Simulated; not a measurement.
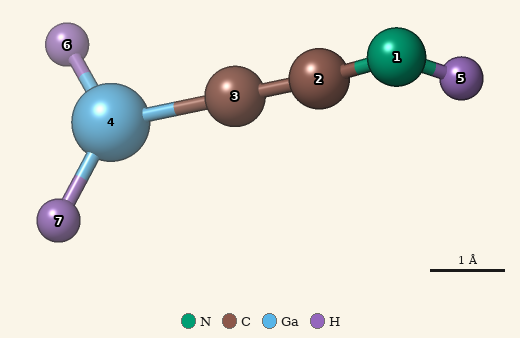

The structure as given in the input (ball-and-stick view, seen at a tilt; atoms are numbered from 1 in the order of the input). Sticks mark near contacts.

## C$_{2}$H$_{3}$GaN: single-point calculation

The run: single-point calculation of C$_{2}$H$_{3}$GaN, multiplicity 2. Method and program: PBE/def2-SVP, UKS.

The geometry was optimised with r2SCAN/def2-SVP.

Input:
```yaml
crystal:
  periodic: [false, false, false]
  atoms:
    - symbol: "N"
      position_ang: [0.607917, 2.420238, -0.539068]
    - symbol: C
      position_ang: [0.213702, 1.245208, -0.370641]
    - symbol: C
      position_ang: [-0.070139, 0.002218, -0.255074]
    - symbol: Ga
      position_ang: [-0.480923, -1.829593, -0.091972]
    - symbol: H
      position_ang: [-0.025843, 3.163254, -0.232570]
    - symbol: H
      position_ang: [-0.062196, -2.557342, 1.218269]
    - symbol: H
      position_ang: [-1.222917, -2.517883, -1.274144]
basis:
  gaussian:
    orbitals: def2-SVP
magnetization:
  spin_polarized: true
  initial_magnetization: 1
hamiltonian:
  xc: {name: PBE}
```

Run on 1 thread of Arm Neoverse V1, 24 GiB of memory available, shared host.

Run as:
```bash
dft run in.yaml --threads 1 --pin off --max-ram 3480MiB --events-out events.jsonl --progress --plain --runs-dir runs
```

Output:
```
Functional definition: PBE
  name "PBE"
  parameter kappa = 0.804
  parameter beta = 0.06672455060314922
  exchange = pbe_x(kappa = kappa, mu = beta*pi^2/3)
  correlation = pbe_c(beta = beta)
1017 factors; their error is unknown
mean field evaluation 1: about -55956.0978 eV, gradient 4.6e1 eV
mean field evaluation 2: about -55876.6854 eV, gradient 1.0e2 eV
mean field evaluation 4: about -55965.2818 eV, gradient 1.1e1 eV
mean field evaluation 8: about -55965.9306 eV, gradient 1.1e0 eV
mean field evaluation 16: about -55965.8920 eV, gradient 1.1e-3 eV
mean field -55965.89203067 eV, -2056.7085970829 hartree, gradient 2.2e-5 eV, S^2 0.757692; 0 other end points of the search recorded, 0 dependent functions left out
reference -55965.89206844 eV, -2056.7085984712 hartree; 27, 26 occupied and 62, 63 virtual orbitals, 1017 factors
Total energy: -55965.89206844 eV, -2056.7085984712 hartree
```

Summary:

```json
{"quantity": "outcome", "value": "converged"}
{"quantity": "total energy", "value": "−2056.708598 hartree"}
{"quantity": "basis functions", "value": "89"}
{"quantity": "⟨S²⟩", "value": "0.758"}
{"quantity": "SCF solution under orbital rotations", "value": "stable"}
{"quantity": "wall time", "value": "3.3 s"}
{"quantity": "peak memory", "value": "0.13 GiB"}
```
